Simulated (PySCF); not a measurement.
```tsv
atom	x (Å)	y (Å)	z (Å)
B	1.0678	2.0325	0.8894
Si	0.8276	0.4767	-0.2653
C	2.1781	-0.7988	-0.1294
C	3.0497	-1.6193	-0.0127
C	-0.7906	-0.4159	0.2430
C	-0.7678	-1.6707	0.6801
Si	-2.4028	0.5589	0.1444
H	1.6618	1.9725	1.8955
H	0.5924	3.0668	0.6184
H	0.7190	0.7011	-1.7282
H	3.8127	-2.3390	0.0795
H	0.1488	-2.2375	0.7579
H	-1.6647	-2.1980	0.9764
H	-3.5469	-0.2958	0.4681
H	-2.3311	1.6648	1.1101
H	-2.5616	1.1108	-1.2038
```

Geometry: GFN2-xTB.

Method: PBE0/pcSseg-1, SCF density, gas phase, non-relativistic in PySCF.

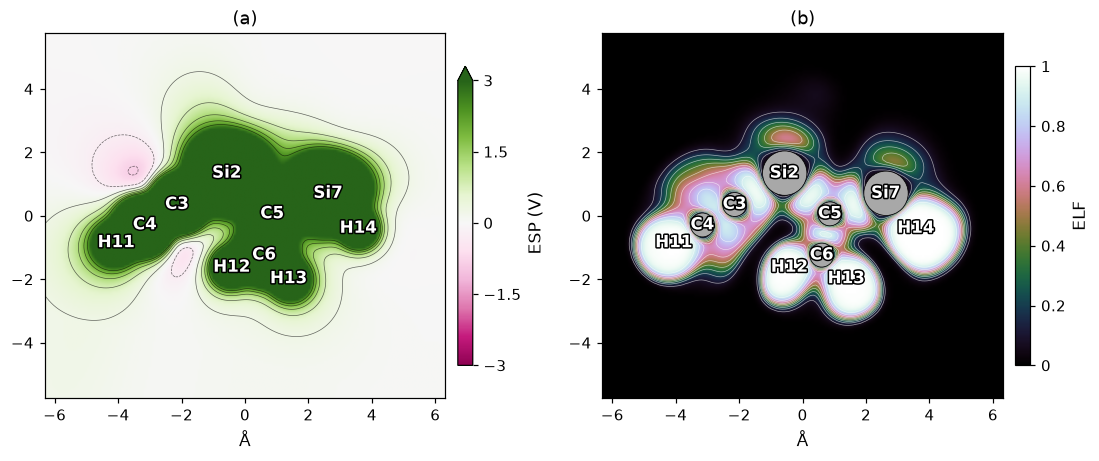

C4H9BSi2. (a) molecular electrostatic potential; (b) ELF on the plane of atoms C3, Si2 and C5. Grey discs cover the atomic cores in the ELF map.

Q: Read the bonding off the picture.

A:
- Atoms in the plane: Si, C and H.
- C–C (1.20 Å): the ELF peaks at about 0.85 between the atoms; a short, multiple covalent bond.
- C–Si (1.86 Å): the ELF peaks at about 0.95 between the atoms, as expected for a covalent bond.
- C–H (1.05 Å): the ELF climbs to about 1 towards the hydrogen, as it does in any bond to H: a covalent bond by its length.
- C–C (1.33 Å): the ELF peaks at about 0.95 between the atoms; a multiple bond.
- C–Si (1.92 Å): the ELF peaks at about 0.95 between the atoms, as expected for localised, covalent bonding.
- Outside the dense part of the molecule the potential is most negative (−0.8 V) near C4.

Run time: the PBE0/pcSseg-1 NMR shielding run behind this (16 atoms in its input) took 37 s of wall time on one thread of Arm Neoverse V1, with a peak memory of 0.81 GiB. The host was shared, so the time is rough.
